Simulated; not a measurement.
# The potential across F/Cr(100)

A slab of F/Cr(100) between vacuum on both sides (PBEsol, 5 × 5 k-points in the plane). The curve is the electrostatic potential energy of an electron, averaged over planes parallel to the surface; zero is the Fermi level.

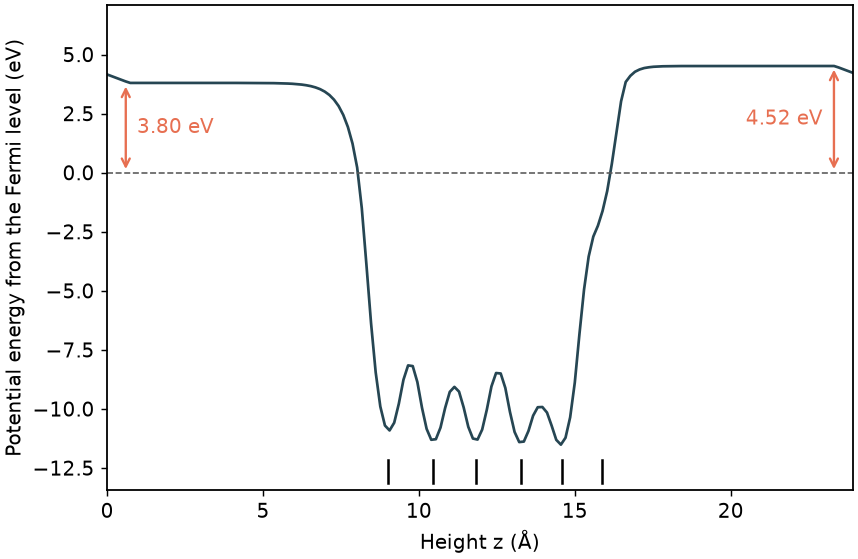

Away from the slab the potential is flat, and its height above the Fermi level is the work function: 4.52 eV on the upper face and 3.80 eV on the lower one. The difference of 0.72 eV is the step that the slab's dipole makes between its two sides. The kink at the cell's edge is the counter-step of the dipole correction. The ticks at the foot mark the six atomic layers, the adsorbate among them, 6.9 Å from the first to the last. There is one F atom to 16.6 Å² of surface. F sits on the upper face alone, in hollows; whether it would rather sit elsewhere isn't told here. The lower face is bare. Near the atoms the curve depends on how their cores are smoothed; only its flat parts count here. With so few layers the work function can still change by about a tenth of an eV as the slab grows.

Unless a measurement is named, the values are calculated.

The run (relaxation of atoms and DOS, PBEsol, spin-polarised, Cr10F, 22 atoms, k-mesh 5×5×1, cutoff 420 eV) took 14 min on 4 threads of Arm Neoverse V2, shared host.
